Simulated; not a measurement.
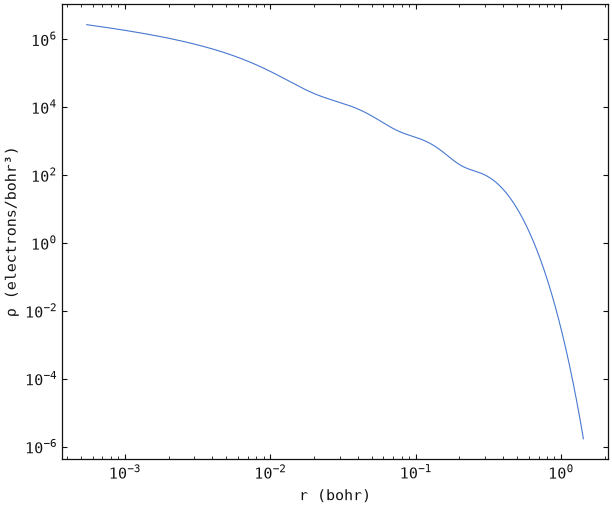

U³⁵⁺ (Z = 92, 57 electrons) in the configuration [Kr] 4d10 4f11 (open shells shared over both j by 2j + 1). Level of theory: Dirac Kohn-Sham, PBE, spin-unpolarised, spherical densities, finite nucleus. Computed with the in-house radial solver.

The plot shows the electron density ρ(r) on a logarithmic scale.

> Read the plot.

The density falls from 2.7×10⁶ electrons/bohr³ at the inner end (r = 0.00055 bohr) to 0.001 at r = 1.06 bohr, a common measure of the size of an atom or ion. The steps in the slope mark the shells; the radial density has its minima at 0.018, 0.075 and 0.22 bohr.

Timing: the run behind this took 0.16 s (wall time) on one thread (processor not recorded).
